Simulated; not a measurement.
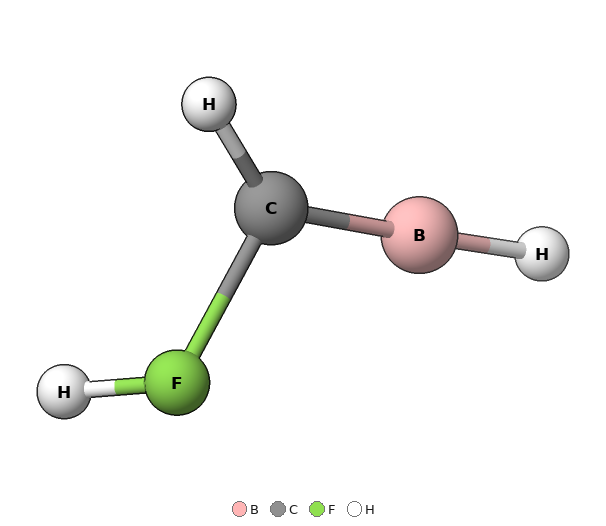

Charge +1, singlet. Computed geometry: PBE0-D4/def2-TZVP optimisation. No frequency run is at hand to confirm it as a minimum. Method: RKS PBE0-D4/def2-TZVPP.

What does the calculation give?

The species is CH3BF(+).
- HOMO energy (Kohn–Sham orbital): −13.75 eV
- LUMO energy (Kohn–Sham orbital): −9.41 eV
- HOMO–LUMO gap: 4.34 eV

The PBE0-D4/def2-TZVPP run behind this (6 atoms in its input) needed 1.7 s on 2 threads of Arm Neoverse N1. The host was shared, so the time is rough. The program was a development build.
